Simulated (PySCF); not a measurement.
C5H8Cl2Si

Input

```
{"job": {"kind": "nmr", "xc": "PBE0", "basis": "pcSseg-1"}, "charge": 0, "multiplicity": 1}
C      2.606376     0.478709     0.166439
Si     1.343030    -0.865319    -0.273973
Cl     1.476058    -2.399099     1.049241
C     -0.398768    -0.191757    -0.141150
C     -0.985931     0.992674    -0.359070
Cl    -0.415142     2.510986    -0.878565
C     -2.372718     0.563210     0.004530
C     -1.722901    -0.816889     0.270328
H      2.449754     0.855450     1.174062
H      3.623527     0.101495     0.108492
H      2.526268     1.320189    -0.513965
H      1.583942    -1.419352    -1.609586
H     -2.799462     1.055128     0.876499
H     -3.093336     0.587796    -0.810929
H     -2.067685    -1.617631    -0.379555
H     -1.760611    -1.146644     1.305790
```

Launched as:

```sh
OMP_NUM_THREADS=1 python probes_run.py task.json out
```

Geometry: GFN2-xTB.

Level of theory: PBE0/pcSseg-1, SCF density, gas phase, non-relativistic in PySCF 2.14.0.

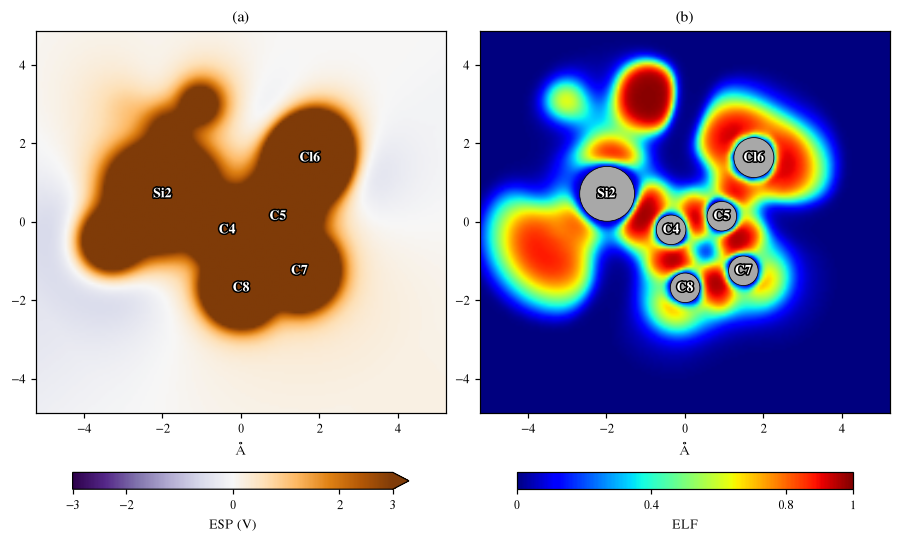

Figure 1. (a) electrostatic potential; (b) electron localisation function on the plane of atoms C4, C5 and C7. Grey discs cover the atomic cores in the ELF map.

Question: Interpret the plot.

Answer:
- Atoms in the plane: Si, C and Cl.
- C–C (1.34 Å): the ELF peaks at about 0.90 between the atoms (a short, multiple covalent bond).
- C–Cl (1.70 Å): the ELF peaks at about 0.90 between the atoms, as expected for a covalent bond.
- C–Si (1.87 Å): the ELF peaks at about 0.95 between the atoms, as expected for localised, covalent bonding.
- C–C (1.50 Å): the ELF peaks at about 0.95 between the atoms; a shared electron pair.
- C–C (1.55 Å): the ELF peaks at about 0.95 between the atoms, as expected for localised, covalent bonding.
- The ELF also peaks beside Cl3 and Cl6, away from the bonds: lone-pair regions.
- In this plane, outside the dense part of the molecule, the potential is most negative (−0.6 V) near Cl3, which lies off the plane.

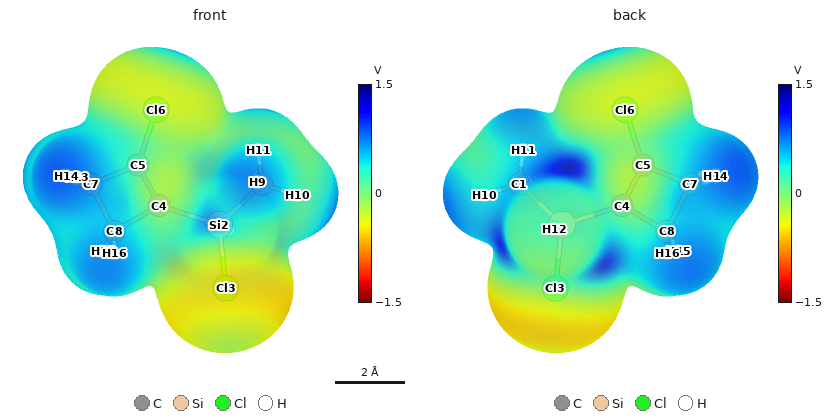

Figure 2. The molecular electrostatic potential painted on the density surface at 0.002 e/bohr³, seen from the front and from behind; the colour scale runs from red (negative) to blue (positive).

Question: Which sites attract a positive test charge, and which a negative one?

Answer: A positive charge is drawn to the negative regions and a negative charge to the positive ones. The most negative region (about −0.6 V) lies over Cl3, the most positive (about +1.1 V) over Si2. Cl6 shows a σ-hole: about +0.5 V at the tip opposite its bond, against about −0.2 V on its flanks.

Question: How polar is the molecule by this calculation?

Answer: Its dipole moment is 1.14 D.

The PBE0/pcSseg-1 NMR shielding run behind this (16 atoms in its input) needed 2.5 min (wall time) on one thread of Intel Xeon at 2.5 GHz, with a peak memory of 0.88 GiB. The host was shared, so the time is rough.
